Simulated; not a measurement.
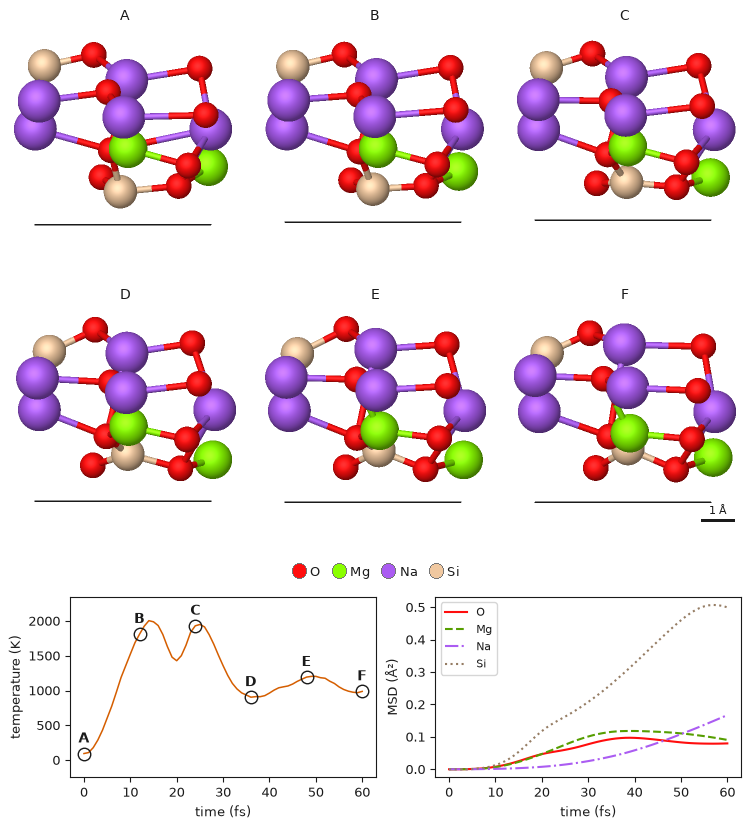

A Born-Oppenheimer molecular dynamics run of a slab of composition Na2MgSiO4 (16 atoms in the cell), 60 fs long. Frames (A at 0 fs, B at 12 fs, C at 24 fs, D at 36 fs, E at 48 fs, F at 60 fs) and the history of the run. Style: ball-and-stick. Shown: the simulation cell, with the vacuum cut short, along the b axis. Bonds to atoms that aren't drawn are left out.

Computed with an electronic-structure code, DFT, PAW plane waves, PBE. Set-up: plane-wave cutoff 420 eV; k-point mesh 3 × 2 × 2; Gaussian smearing 0.15 eV; Langevin thermostat (NVT); set temperature 100 K; time step 1 fs.

The input:
```yaml
crystal:
  lattice:
    - [5.332972, 0.0, 0.0]
    - [-0.057676, 8.886348, 0.0]
    - [0.0, 0.0, 11.421601]
  atoms:
    - { symbol: O, position: [0.430454, 0.615713, 0.116246] }
    - { symbol: O, position: [0.971824, 0.008923, 0.209475] }
    - { symbol: O, position: [0.33384, 0.944888, 0.369585] }
    - { symbol: O, position: [0.817285, 0.750883, 0.020865] }
    - { symbol: Mg, position: [0.988757, 0.961651, 0.072238] }
    - { symbol: Mg, position: [0.529285, 0.400941, 0.119894] }
    - { symbol: O, position: [0.377842, 0.913224, 0.044138] }
    - { symbol: O, position: [0.872463, 0.366852, 0.075174] }
    - { symbol: O, position: [0.414452, 0.274485, 0.270639] }
    - { symbol: O, position: [0.936689, 0.727508, 0.333217] }
    - { symbol: Na, position: [0.022564, 0.2404, 0.246538] }
    - { symbol: Na, position: [0.521686, 0.711971, 0.301691] }
    - { symbol: Na, position: [0.000514, 0.594217, 0.172279] }
    - { symbol: Na, position: [0.505182, 0.046585, 0.203816] }
    - { symbol: Si, position: [0.052881, 0.948547, 0.34062] }
    - { symbol: Si, position: [0.485499, 0.729812, 0.005489] }
kpoints:
  mp_grid: { grid: [3, 2, 2] }
magnetization:
  spin_polarized: false
scf:
  occupations: { method: gaussian, width: 0.15 }
  lower_state_search: standard
hamiltonian:
  pseudopotentials: { kind: paw }
  xc: pbe
basis:
  ecutwfc: 420
md:
  timestep: 1.0
  n_steps: 60
  ensemble: nvt_langevin
  temperature: 100.0
  initial_velocities: maxwell_boltzmann
  seed: 697672
```

Command:
```bash
dft run input.yaml --threads 2 --pin off --max-ram 2560MiB --backend cpu --events-out ev --progress --plain --runs-dir out
```

### What happens in this trajectory?

In the second half of the run the atoms are, in the root-mean-square, this far from where they began (common drift taken out): Si 0.62 Å, Mg 0.33 Å, Na 0.29 Å, O 0.29 Å. The run lasts only 60 fs, too short to tell vibration from diffusion. The mean temperature in the second half is 1063 K (standard deviation 111 K). That is above the set 100 K, because the structure releases potential energy faster than the thermostat removes it. The potential energy is still drifting at the end, so the run hasn't reached equilibrium. The potential energy in the second half lies on average 279 meV per atom below the first frame.

The run took roughly 21 core-minutes on a shared host.
